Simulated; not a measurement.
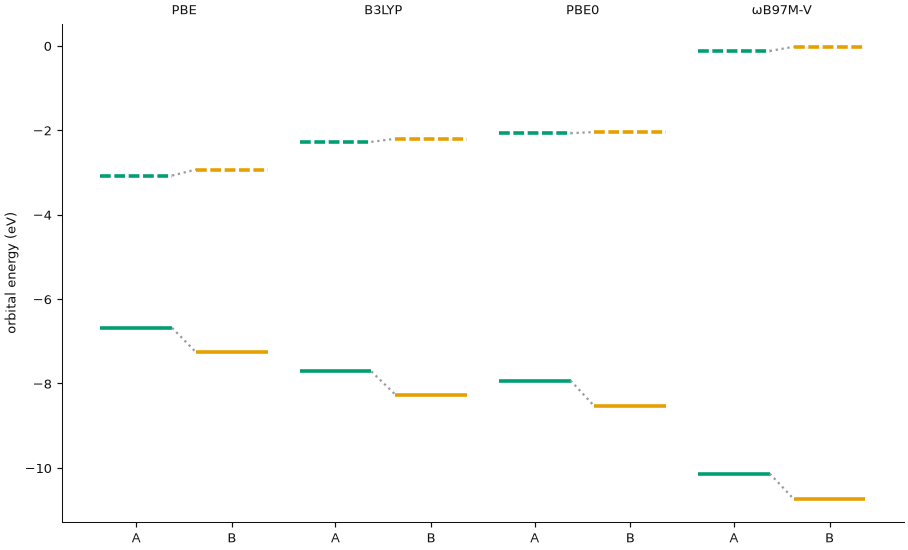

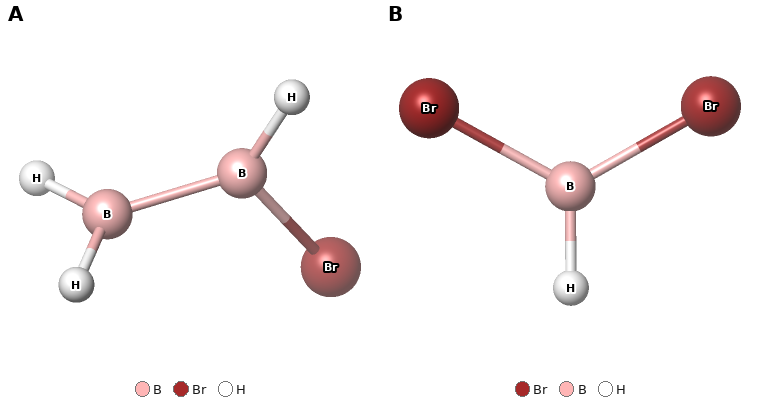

One change: A, B₂H₃Br (SMILES BBBr), becomes B, BHBr₂ (SMILES BrBBr). BH₂ on B is replaced by Br. HOMO (solid) and LUMO (dashed) computed in def2-TZVPP at PBE0-D4/def2-TZVP geometries, both minima by their frequencies, gas phase.

Question: What does the change do to HOMO and LUMO?

Answer: PBE: the HOMO falls by 0.58 eV, the LUMO rises by 0.14 eV, and the separation goes from 3.61 to 4.33 eV. B3LYP: the HOMO falls by 0.55 eV, the LUMO rises by 0.07 eV, and the separation goes from 5.44 to 6.06 eV. PBE0: the HOMO falls by 0.61 eV, the LUMO rises by 0.03 eV, and the separation goes from 5.86 to 6.50 eV. ωB97M-V: the HOMO falls by 0.60 eV, the LUMO rises by 0.10 eV, and the separation goes from 10.01 to 10.71 eV.

Question: Do the functionals agree on the effect?

Answer: They agree on the direction for both levels; the HOMO shift lies between −0.61 and −0.55 eV and the LUMO shift between 0.03 and 0.14 eV, while the separations themselves differ by up to 6.4 eV between functionals.
